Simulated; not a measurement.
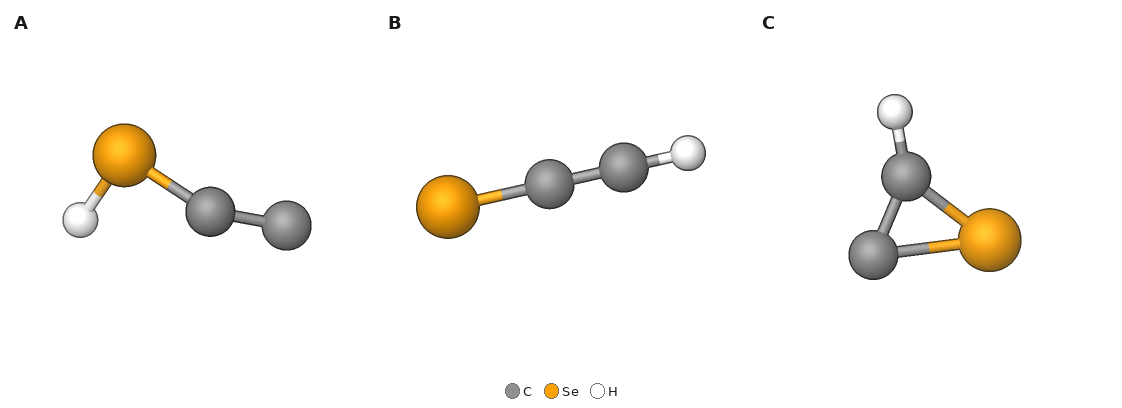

3 stationary structures of one formula. The species has charge +1 and is a spin singlet. Geometries: PBE-D4/def2-SVP. Electronic energies: PBE-D4/def2-SVP, without zero-point energy. No frequency run is at hand to confirm each as a minimum.

> Rank them by energy, lowest first.

B is lowest (C∞v); C lies 63.7 kJ/mol above it (Cs), A lies 232.1 kJ/mol above it (C1).

Run times: 3 timed runs behind this (inputs of 4 atoms) took 53 to 87 s of wall time each, on 2 threads of Arm Neoverse V1. The hosts were shared, and the program was a development build.
